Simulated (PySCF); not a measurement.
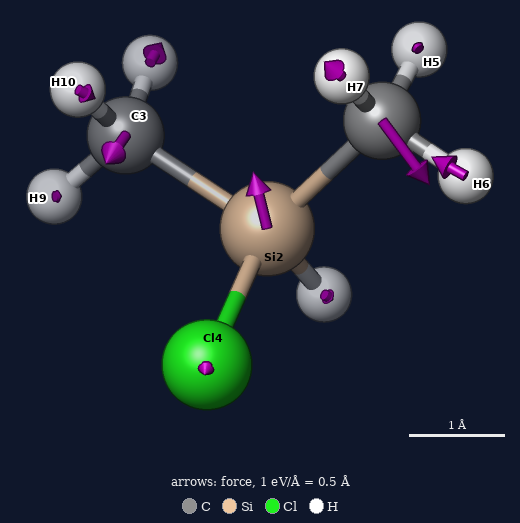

Starting geometry of C2H7ClSi with the computed forces as purple arrows. A ball-and-stick model, seen at a tilt.

The start comes from GFN2-xTB. Its atoms were then displaced at random by about 0.01 Å.

Method: PBE0-D3(BJ)/def2-TZVP geometry optimisation, gas phase in PySCF. 

What follows when this structure is relaxed?

It isn't relaxed: the largest force vector, on a C atom, is 1.75 eV/Å. The final displacements follow the starting forces only in part (cosine between the two patterns 0.54). The energy falls by 1.79 kcal/mol in 5 geometry steps. The largest move after the best rigid fit is that of the Si atom, 0.045 Å. Largest moves by element: Si 0.045 Å, H 0.043 Å, Cl 0.028 Å, C 0.027 Å. Some distances before and after: C–H 1.124 → 1.092 Å, C–Si 1.888 → 1.859 Å, Cl–Si 2.048 → 2.071 Å, C–H 1.072 → 1.092 Å. Among the angles between lasting bonds that change: H–C–H 105.1° → 108.3°, C–Si–C 109.5° → 112.5°, H–C–H 105.9° → 108.2°. Cost: 53 s on 1 thread of Arm Neoverse V2 (shared host).
